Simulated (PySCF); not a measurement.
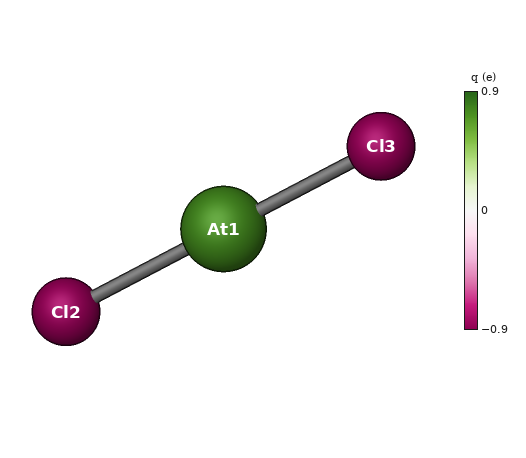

Atoms are coloured by their atomic polar tensor charges. The species has charge −1 and is a spin singlet. Computed geometry: PBE0/def2-TZVPD with core potentials optimisation. Properties computed with RKS-based PBE0, At def2-TZVPD with ECP60, Cl def2-TZVPD; scalar-relativistic core potentials; density fitting (PySCF 2.14.0).

List the atomic polar tensor charges.

| atom | value (e) |
| --- | --- |
| At1 | 0.77 |
| Cl2 | −0.88 |
| Cl3 | −0.88 |

Run time: the PySCF run behind this (3 atoms in its input) needed 16 s (wall time) on 4 threads (processor not recorded).
